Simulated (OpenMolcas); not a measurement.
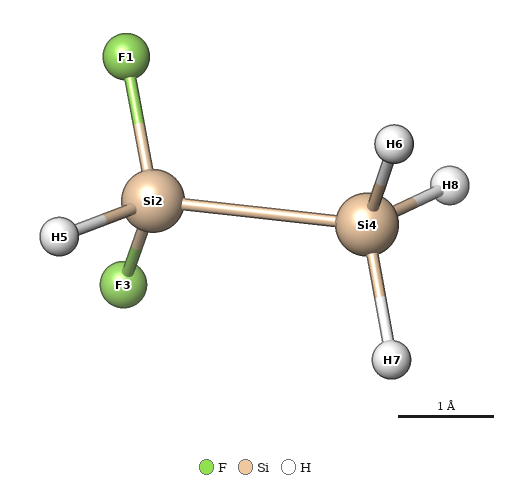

**Figure 1.** The input geometry (ball-and-stick view, seen at a tilt; atoms are numbered from 1 in the order of the input).

## Si2H4F2: excited-state calculation (part 1 of 3)

Si2H4F2, SMILES F[SiH](F)[SiH3], computed with MC-PDFT (tOreLYP)/ANO-RCC-VDZP, DKH2 (OpenMolcas 26.06).

The geometry comes from this level: PBE0-D4/def2-TZVP.

**Input**
```
&GATEWAY
  Coord
  8
  bohr
  F      1.83662482    -1.97740942     3.26828133
  Si     2.00651120    -0.60565722     0.59337400
  F      3.05889968    -2.63144363    -1.37005144
  Si    -2.03183353     0.70448990    -0.65554599
  H      3.93252007     1.41502692     0.81598374
  H     -3.01449111     2.55547664     1.21490493
  H     -1.85797873     1.93753620    -3.17341708
  H     -3.75620862    -1.50573378    -0.79878723
  Basis=ANO-RCC-VDZP
  Group=NoSym
  RICD

&SEWARD

&RASSCF
  FileOrb=$CurrDir/step2.RasOrb
  Spin=1
  Nactel=2 0 0
  Inactive=24
  Ras2=2
  CIRoot=3 3 1
  OrbListing=Few
  OrbAppear=Compact
  CMSI

&MCPDFT
  KSDFT=T:OreLYP
  MSPDFT
```

Run on 1 thread of AMD EPYC (Zen 3), 176 GiB of memory available, shared host.

Command:
```bash
export MOLCAS_MEM=1860
pymolcas step12.inp > step12.log
```

**Output**
```
--- Start Module: gateway ---

                                              &GATEWAY

                       available to each process: 1.9 GB of memory, 1 thread

++    Symmetry information:
      ---------------------

                    Character Table for C1

                             E
                    a        1  x, y, xy, Rz, z, xz, Ry, yz, Rx, I
--

++    Basis set information:
      ----------------------

      Basis set label: F.ANO-RCC...3S2P1D.

      Electronic valence basis set:
      ------------------
      Associated Effective Charge   9.000000 au
      Associated Actual Charge      9.000000 au
      Nuclear Model: Point charge

      Shell  nPrim  nBasis  Cartesian Spherical Contaminant
         s      14       3        X
         p       9       2        X
         d       4       1                 X

      Basis set label: SI.ANO-RCC...4S3P1D.

      Electronic valence basis set:
      ------------------
      Associated Effective Charge  14.000000 au
      Associated Actual Charge     14.000000 au
      Nuclear Model: Point charge

      Shell  nPrim  nBasis  Cartesian Spherical Contaminant
         s      17       4        X
         p      12       3        X
         d       5       1                 X

      Basis set label: F.ANO-RCC...3S2P1D.

      Electronic valence basis set:
      ------------------
      Associated Effective Charge   9.000000 au
      Associated Actual Charge      9.000000 au
      Nuclear Model: Point charge

      Shell  nPrim  nBasis  Cartesian Spherical Contaminant
         s      14       3        X
         p       9       2        X
         d       4       1                 X

      Basis set label: SI.ANO-RCC...4S3P1D.

      Electronic valence basis set:
      ------------------
      Associated Effective Charge  14.000000 au
      Associated Actual Charge     14.000000 au
      Nuclear Model: Point charge

      Shell  nPrim  nBasis  Cartesian Spherical Contaminant
         s      17       4        X
         p      12       3        X
         d       5       1                 X

      Basis set label: H.ANO-RCC...2S1P.

      Electronic valence basis set:
      ------------------
      Associated Effective Charge   1.000000 au
      Associated Actual Charge      1.000000 au
      Nuclear Model: Point charge

      Shell  nPrim  nBasis  Cartesian Spherical Contaminant
         s       8       2        X
         p       4       1        X
--

++    Molecular structure info:
      -------------------------

                    ************************************************
                    **** Cartesian Coordinates / bohr, angstrom ****
                    ************************************************

     Center  Label                x              y              z                     x              y              z
        1      F1               1.836625      -1.977409       3.268281              0.971900      -1.046400       1.729500
        2      SI2              2.006511      -0.605657       0.593374              1.061800      -0.320500       0.314000
        3      F3               3.058900      -2.631444      -1.370051              1.618700      -1.392500      -0.725000
        4      SI4             -2.031834       0.704490      -0.655546             -1.075200       0.372800      -0.346900
        5      H5               3.932520       1.415027       0.815984              2.081000       0.748800       0.431800
        6      H6              -3.014491       2.555477       1.214905             -1.595200       1.352300       0.642900
        7      H7              -1.857979       1.937536      -3.173417             -0.983200       1.025300      -1.679300
        8      H8              -3.756209      -1.505734      -0.798787             -1.987700      -0.796800      -0.422700

                    ***************************************
                    *    InterNuclear Distances / bohr    *
                    ***************************************

               1 F1            2 SI2           3 F3            4 SI4           5 H5            6 H6
    1 F1       0.000000
    2 SI2      3.010929        0.000000
    3 F3       4.841059        3.011042        0.000000
    4 SI4      6.128130        4.425440        6.128176        0.000000
    5 H5       4.681364        2.800398        4.681441        6.184155        0.000000
    6 H6       6.949585        5.965696        8.394773        2.808977        7.051293        0.000000
    7 H7       8.394782        5.965805        6.950065        2.808968        7.051114        4.580037
    8 H8       6.931328        5.996431        6.931036        2.806969        8.381818        4.593314

               7 H7            8 H8
    7 H7       0.000000
    8 H8       4.593283        0.000000

                    *******************************************
                    *    InterNuclear Distances / angstrom    *
                    *******************************************

               1 F1            2 SI2           3 F3            4 SI4           5 H5            6 H6
    1 F1       0.000000
    2 SI2      1.593315        0.000000
    3 F3       2.561778        1.593375        0.000000
    4 SI4      3.242867        2.341842        3.242891        0.000000
    5 H5       2.477271        1.481907        2.477312        3.272514        0.000000
    6 H6       3.677562        3.156911        4.442323        1.486447        3.731383        0.000000
    7 H7       4.442328        3.156968        3.677816        1.486442        3.731289        2.423651
    8 H8       3.667901        3.173175        3.667747        1.485384        4.435467        2.430677

               7 H7            8 H8
    7 H7       0.000000
    8 H8       2.430661        0.000000

                    **************************************
                    *    Valence Bond Angles / degree    *
                    **************************************
                          Atom centers                 Phi
                      6 H6       4 SI4      7 H7       109.22
                      6 H6       4 SI4      8 H8       109.75
                      7 H7       4 SI4      8 H8       109.75
--

            Nuclear Potential Energy            227.31629329 au

--- Stop Module: gateway /rc=_RC_ALL_IS_WELL_ ---
--- Module gateway spent 1 second ---

--- Start Module: seward ---

                                              &SEWARD

                       available to each process: 1.9 GB of memory, 1 thread

               SEWARD will generate:
                  Multipole Moment integrals up to order  2
                  Kinetic Energy integrals
                  Nuclear Attraction integrals (point charge)
                  One-Electron Hamiltonian integrals
                  Velocity integrals
                  Relativistic Douglas-Kroll-Hess integrals:
                    - Parametrization         : EXP
                    - DKH order of Hamiltonian: 2
                    - DKH order of Properties : 0
                         - multipole moment operators
                         - electric potential operators
                         - contact operators
                  Orbital angular momentum around (  0.8937  -0.8201   0.3303 )
                  Velocity quadrupole around (  0.8937  -0.8201   0.3303 )
                  Atomic mean-field integrals
                  RI decomposed two-electron repulsion integrals stored Cholesky style
                   - acCD auxiliary basis
                   - CD Threshold:   1.00E-04

                   Integrals are discarded if absolute value <: 1.00E-14
                   Integral cutoff threshold is set to       <: 1.00E-16

            Nuclear Potential Energy            227.31629329 au

      Basis set specifications :
      Symmetry species         a
      Basis functions           84

--- Stop Module: seward /rc=_RC_ALL_IS_WELL_ ---
--- Module seward spent 2 seconds ---

--- Start Module: rasscf ---

                                              &RASSCF

                       available to each process: 1.9 GB of memory, 1 thread

      Header of the ONEINT file:
      --------------------------

      OrdInt status: non-squared

      Cartesian coordinates in angstrom:
      -----------------------------------------------------
      No.  Label        X            Y            Z
      -----------------------------------------------------
       1   F1         0.97190000  -1.04640000   1.72950000
       2   SI2        1.06180000  -0.32050000   0.31400000
       3   F3         1.61870000  -1.39250000  -0.72500000
       4   SI4       -1.07520000   0.37280000  -0.34690000
       5   H5         2.08100000   0.74880000   0.43180000
       6   H6        -1.59520000   1.35230000   0.64290000
       7   H7        -0.98320000   1.02530000  -1.67930000
       8   H8        -1.98770000  -0.79680000  -0.42270000
      -----------------------------------------------------
      Nuclear repulsion energy =  227.31629329

++    Wave function specifications:
      -----------------------------

      Number of closed shell electrons          48
      Number of electrons in active shells       2
      Max number of holes in RAS1 space          0
      Max nr of electrons in RAS3 space          0
      Number of inactive orbitals               24
      Number of active orbitals                  2
      Number of secondary orbitals              58
      Spin quantum number                      0.0
      State symmetry                             1
--

++    Orbital specifications:
      -----------------------

      Symmetry species                           1
                                                 a
      Frozen orbitals                            0
      Inactive orbitals                         24
      Active orbitals                            2
      RAS1 orbitals                              0
      RAS2 orbitals                              2
      RAS3 orbitals                              0
      Secondary orbitals                        58
      Deleted orbitals                           0
      Number of basis functions                 84
--

++    CI expansion specifications:
      ----------------------------

      Number of CSFs                             3
      Number of spin combinations                3
      Number of determinants                     4
      Number of root(s) required                 3
      Root chosen for geometry opt.              3
      CI roots used                              1     2     3
      weights                                0.333 0.333 0.333
      highest root included in the CI            3
      max. size of the explicit Hamiltonian      3
--

++    Optimization specifications:
      ----------------------------

      RASSCF algorithm: LK RI/DF
      Maximum number of macro iterations       200
      Maximum number of SX iterations          100
      Threshold for RASSCF energy            1.000E-08
      Threshold for max MO rotation          1.000E-01
      Threshold for max BLB element          1.000E-04
      Level shift parameter                  5.000E-01
      Make Quasi-Newton update
--

      The MO-coefficients are taken from the file:
      step2.RasOrb
      Title: RASSCF average (pseudo-natural) orbitals

      Total molecular charge    0.00

      ************************************************************************************************************************
      *                                            Wave function control section                                             *
      ************************************************************************************************************************

                                         RASSCF iterations: Energy and convergence statistics
                                         ----------------------------------------------------

          iter iter root      energy       change     param      element    value   shift minimum  type update hh:mm:ss
 Nr of preliminary CI iterations:   1
        1   1    3    0  -780.35876459    0.00E+00   8.20E-06   23  28 1  7.84E-06   0.28   0.00    SX    NO    0:00:00
        2   1    3    0  -780.35876459   -6.16E-10  -7.50E-06   24  25 1 -5.18E-06   0.28   0.00    SX    NO    0:00:00
        3   1    3    0  -780.35876459   -2.60E-10  -6.70E-06   24  25 1 -4.60E-06   0.28   0.00    SX    NO    0:00:00
        4   1    3    0  -780.35876459   -1.49E-10  -5.80E-06   24  25 1 -3.97E-06   0.28   0.00    SX    NO    0:00:00
      Convergence after  4 iterations
        5   1    3    0  -780.35876459   -1.07E-10  -5.80E-06   24  25 1 -3.40E-06   0.28   0.00    SX    NO    0:00:00

    CMS INTERMEDIATE-STATE OPTIMIZATION
     START MATRIX          XMS INTERMEDIATE STATES
     OPT ALGO                               NEWTON
     Q_a-a THRESHOLD                      1.00E-08
     GRAD  THRESHOLD                      1.00E-10
     MAX CYCLES                                100
     MIN CYCLES                                  5
 =======================================================================
      Cycle       Q_a-a        Difference  # Pos.     Largest    Step
                                           Hessian    Gradient   Scaled
 -----------------------------------------------------------------------
         0      1.93024213     0.00E+000      0     0.0000E+000   1.0
         1      1.93162648     1.38E-003      2     1.1335E-002   1.0
         2      1.93722285     5.60E-003      2     2.2469E-002   1.0
         3      1.96045892     2.32E-002      2     4.3251E-002   1.0
         4      1.99919086     3.87E-002      2     6.9745E-002   1.0
         5      2.00009289     9.02E-004      1     2.2078E-002   1.0
         6      2.00010111     8.22E-006      1     6.4568E-004   1.0
         7      2.00013332     3.22E-005      1     1.2898E-003   1.0
         8      2.00026295     1.30E-004      1     2.5666E-003   1.0
         9      2.00079345     5.30E-004      1     5.0247E-003   1.0
        10      2.00232964     1.54E-003      1     9.0281E-003   1.0
        11      2.00240398     7.43E-005      0     4.8669E-003   1.0
        12      2.00240457     5.89E-007      0     4.0508E-004   1.0
        13      2.00240457     5.99E-011      0     4.0553E-006   1.0
        14      2.00240457    -2.66E-015      0     4.2316E-010   1.0
        15      2.00240457     8.88E-016      0     1.0421E-016   1.0
    CONVERGENCE REACHED
 =======================================================================

 =======================================================================

           Do_Rotate.txt is found in scratch directory.
           Following properties are for CMS intermediate states.

 =======================================================================

      ************************************************************************************************************************
                                                      Wave function printout:
                       occupation of active orbitals, and spin coupling of open shells (u,d: Spin up or down)
      ************************************************************************************************************************
```

Time and hardware: the OpenMolcas run behind this (8 atoms in its input) took 9.6 s on one thread of AMD EPYC 7R43 (Zen 3). The machine was shared with other jobs.
